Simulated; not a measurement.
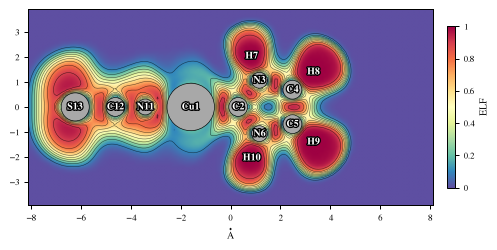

*C4H4CuN3S (charge +1, doublet). Electron localisation function on the molecular plane. Grey discs cover the atomic cores.*

Geometry: PBE-D4/def2-SVP.

These are results of an electronic-structure code, UKS PBE0-D4/def2-TZVP, not measurements.

```xyz
13

Cu    0.0014    0.0053   -1.5957
C    -0.0012   -0.0014    0.3055
N     0.6548    0.8391    1.1582
C     0.4203    0.5353    2.4808
C    -0.4276   -0.5528    2.4762
N    -0.6590   -0.8477    1.1510
H     1.2514    1.6057    0.8378
H     0.8586    1.0964    3.3122
H    -0.8678   -1.1193    3.3028
H    -1.2549   -1.6121    0.8242
N     0.0048    0.0121   -3.4153
C     0.0077    0.0166   -4.6148
S     0.0115    0.0228   -6.2231
```

Question: What do the fields say about this system?

Answer:
- The section cuts through Cu, C, N, H and S sites.
- C–N (1.20 Å): the ELF peaks at about 0.85 between the atoms; a multiple bond.
- C–C (1.38 Å): the ELF peaks at about 0.95 between the atoms, as expected for a covalent bond.
- C–S (1.61 Å): the ELF peaks at about 0.90 between the atoms (a covalent bond).
- Cu–N (1.82 Å): the ELF peaks at about 0.90 in the valence shell of N, 0.6 Å from its nucleus, and is about 0.20 at the midpoint.
- C–Cu (1.90 Å): the ELF peaks at about 0.95 in the valence shell of C, 0.7 Å from its nucleus, and is about 0.35 at the midpoint.
- The ELF also peaks beside S13, away from the bonds: non-bonding electrons, paired or unpaired.

The PBE0-D4/def2-TZVP single point behind this (13 atoms in its input) needed 12 s of wall time on 4 threads of AMD EPYC 9B45. Launch command: `dft run in.yaml --threads 4 --pin off --events-out ev --progress --plain --max-ram 4787MiB`. The host was shared with other jobs. The program was a development build.
